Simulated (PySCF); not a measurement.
C₅H₁₃N: NMR shielding calculation

C₅H₁₃N (2-methylbutylamine), computed with GIAO KT3/pcSseg-1 NMR shielding, non-relativistic, gas phase (PySCF 2.14.0).

The geometry comes from this level: GFN2-xTB, MD frame at 7632 fs, 300 K. Figures and captions count atoms from 1; the log counts them from 0 in places.

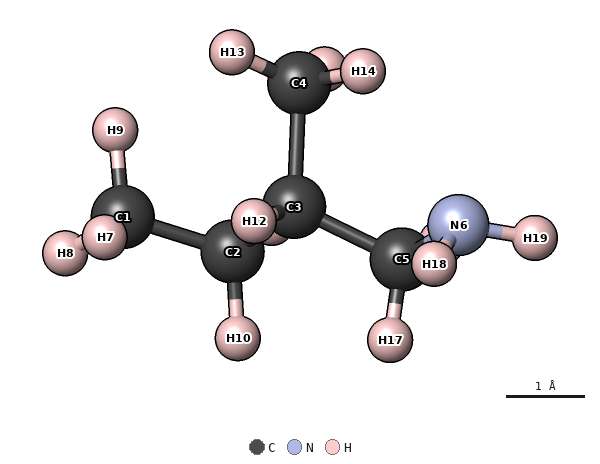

**Figure 1.** The structure (ball-and-stick view, seen at a tilt; atoms are numbered from 1 in the order of the input).

Input file
```
{"job": {"kind": "nmr", "xc": "KT3", "basis": "pcSseg-1", "pop": false}, "charge": 0, "multiplicity": 1}
C     -1.858455     0.747561    -0.484941
C     -0.796406    -0.142540    -1.070848
C      0.523201     0.173293    -0.297505
C      1.008618     1.665815    -0.657062
C      1.590802    -0.924481    -0.588268
N      2.794108    -0.715358     0.174930
H     -1.769464     0.597609     0.577799
H     -2.887955     0.530972    -0.750680
H     -1.683144     1.840283    -0.784276
H     -1.062761    -1.228037    -0.924873
H     -0.570216     0.023805    -2.134142
H      0.339695     0.187268     0.748735
H      0.533958     2.339679     0.034921
H      2.016777     1.558509    -0.369269
H      0.975820     1.707101    -1.746551
H      1.774708    -0.904864    -1.644269
H      1.195388    -1.861239    -0.275382
H      2.685927    -1.069171     1.158484
H      3.534595    -1.200537    -0.359716
```

The first line tells a small driver script what to run in PySCF; the rest is the geometry in Å.

Hardware: 1 CPU thread, shared host.

Launch command:
```bash
OMP_NUM_THREADS=1 python <driver script> task.json out
```

The program's output
```
coarse grid: 14552 points
cycle   1  E = -256.9690167687  dE =  2.087e-01  |g| = 6.401e-01  |ddm| = 3.633e+00
cycle   2  E = -256.8205002871  dE =  1.485e-01  |g| = 9.937e-01  |ddm| = 1.762e+00
cycle   3  E = -257.0833370530  dE = -2.628e-01  |g| = 7.005e-02  |ddm| = 1.133e+00
cycle   4  E = -257.0842578955  dE = -9.208e-04  |g| = 3.197e-02  |ddm| = 8.875e-02
cycle   5  E = -257.0844814024  dE = -2.235e-04  |g| = 6.802e-03  |ddm| = 3.160e-02
cycle   6  E = -257.0844915770  dE = -1.017e-05  |g| = 1.981e-03  |ddm| = 8.779e-03
cycle   7  E = -257.0844924788  dE = -9.018e-07  |g| = 5.977e-04  |ddm| = 2.532e-03
final grid: 136872 points
cycle   8  E = -257.0732013632  dE = -2.516e-04  |g| = 4.220e-03  |ddm| = 5.434e-02
cycle   9  E = -257.0731977715  dE =  3.592e-06  |g| = 5.456e-03  |ddm| = 7.947e-03
cycle  10  E = -257.0732050736  dE = -7.302e-06  |g| = 7.071e-04  |ddm| = 5.328e-03
cycle  11  E = -257.0732052003  dE = -1.268e-07  |g| = 1.242e-04  |ddm| = 7.886e-04
cycle  12  E = -257.0732052042  dE = -3.849e-09  |g| = 3.035e-05  |ddm| = 1.898e-04
cycle  13  E = -257.0732052044  dE = -2.057e-10  |g| = 1.312e-05  |ddm| = 4.220e-05
```

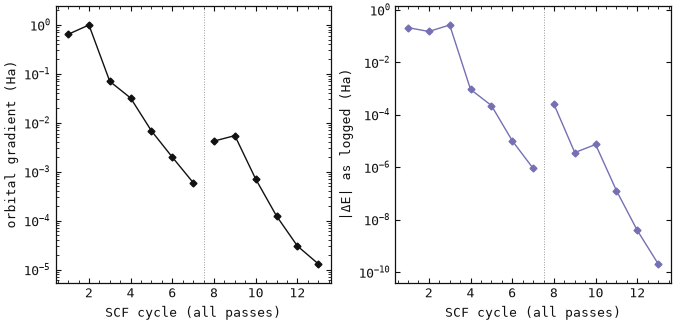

**Figure 2.** Convergence of the self-consistent field: orbital gradient and size of the energy change against the SCF cycle. The dotted line marks the change from a coarse to the final integration grid. The first 7 cycles use a coarse grid, the final grid takes over at cycle 8, and the field converges after 13 cycles in all.

```
converged SCF energy = -257.0732052044

GIAO shielding tensors (ppm)
atom      isotropic    diamagn.    paramagn.     s11        s22        s33       span
  0 C      163.916     247.821     -83.905    150.123    161.865    179.759     29.636
  1 C      146.192     250.215    -104.023    132.918    144.199    161.458     28.540
  2 C      129.962     251.462    -121.500    110.705    123.623    155.557     44.852
  3 C      169.544     251.314     -81.770    147.405    167.940    193.287     45.882
  4 C      133.339     248.950    -115.611    104.876    137.627    157.513     52.637
  5 N      214.137     311.361     -97.224    182.181    223.908    236.323     54.142
  6 H       30.883      32.898      -2.016     26.284     30.223     36.141      9.857
  7 H       30.396      29.186       1.210     26.302     27.472     37.413     11.110
  8 H       28.891      29.463      -0.572     24.071     29.092     33.509      9.438
  9 H       29.555      32.443      -2.889     25.096     29.043     34.526      9.430
 10 H       30.653      32.953      -2.301     27.750     29.526     34.682      6.931
 11 H       31.481      37.782      -6.300     28.315     31.604     34.525      6.210
 12 H       30.368      32.159      -1.792     26.229     28.836     36.038      9.809
 13 H       29.996      32.225      -2.229     24.496     30.723     34.770     10.274
 14 H       31.469      31.863      -0.394     28.274     29.054     37.080      8.806
 15 H       30.055      33.201      -3.146     25.079     31.587     33.499      8.420
 16 H       28.402      34.464      -6.062     21.497     30.624     33.084     11.586
 17 H       30.242      29.590       0.652     23.875     28.827     38.024     14.148
 18 H       29.509      27.455       2.053     22.097     28.172     38.257     16.161
```

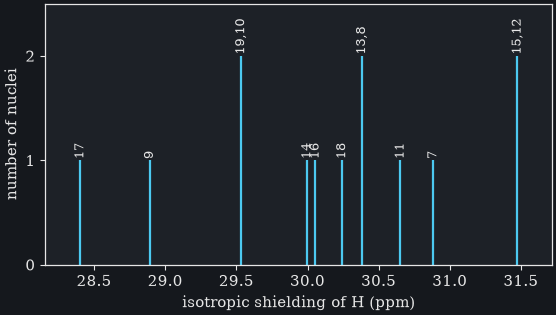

**Figure 3.** Isotropic shieldings of the hydrogen nuclei in this fixed geometry, labelled by atom number; shielding grows to the right, so chemical shift grows to the left. The least shielded is H17 (28.4 ppm), the most shielded H12 (31.5 ppm).

Summary

- outcome: converged
- total energy: −257.073205 hartree
- HOMO: −5.24 eV
- LUMO: 0.28 eV
- dipole moment: 1.48 D
- isotropic shielding, C: 130.0 to 169.5 ppm
- isotropic shielding, N: 214.1 ppm
- isotropic shielding, H: 28.4 to 31.5 ppm
- wall time: 24 s
- peak memory: 0.63 GiB

Hardware used: one thread of Intel Xeon Platinum 8581C. The machine was shared with other jobs.
